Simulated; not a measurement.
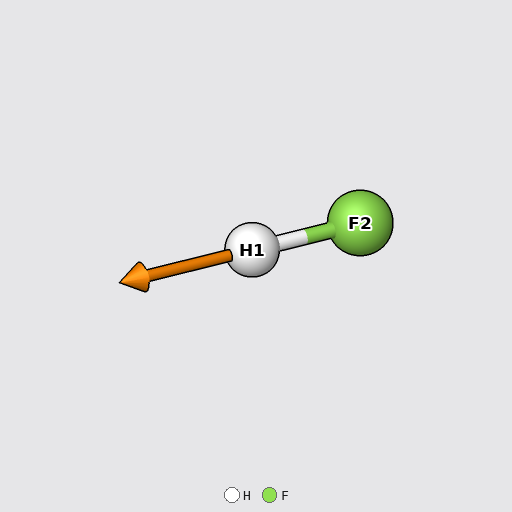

The arrows show one normal mode. Harmonic vibrations computed with RKS PBE0-D4/def2-TZVP at a stationary point of the same level.

**What kind of motion is it?**

Mostly F–H stretching.

**At what wavenumber does it lie?**

4153 cm⁻¹; it is mode 1 of 1 counted from the lowest.

The PBE0-D4/def2-TZVP vibrational analysis behind this (2 atoms in its input) took 0.75 s on 4 threads (processor not recorded). The program was a development build.
